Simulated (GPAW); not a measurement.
# CaHg₂: crystal density minus free atoms

CaHg₂ (space group P6/mmm, No. 191), a = 5.046 Å and c = 3.512 Å. The map shows the electron density less that of free, spherical, neutral atoms set at the same places, in a plane through a Hg atom and its nearest neighbour. It comes from a density by PBE in GPAW (a 450 eV cutoff and 5 × 5 × 7 k-points). The geometry is the one relaxed with PBE. Green marks more electrons than in the free atoms, pink fewer; grey discs hide the 0.65 Å about each nucleus in or near the plane.

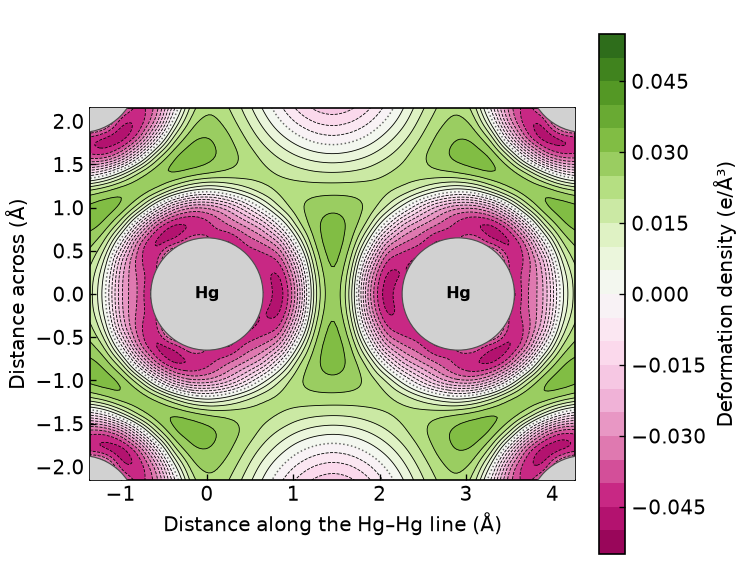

The two atoms are 2.91 Å apart, and the deformation density between them is highest about halfway, at 0.032 e/Å³. There is no strong ridge between the nuclei, as is usual for metals, whose bonding electrons are spread over the whole crystal. In the whole cell, more than half an ångström from the nuclei, the deformation density runs from −0.055 to 0.063 e/Å³. The structure is taken as given: this run doesn't tell whether it is the form that the compound takes at room conditions.

Values given without a source come from calculations.

The run (GPAW, SCF and density, PBE, CaHg2, 3 atoms, k-mesh 7×5×5, cutoff 450 eV) took 25 s on 1 thread of Intel Xeon at 2.80GHz (Skylake/Cascade Lake), shared host.
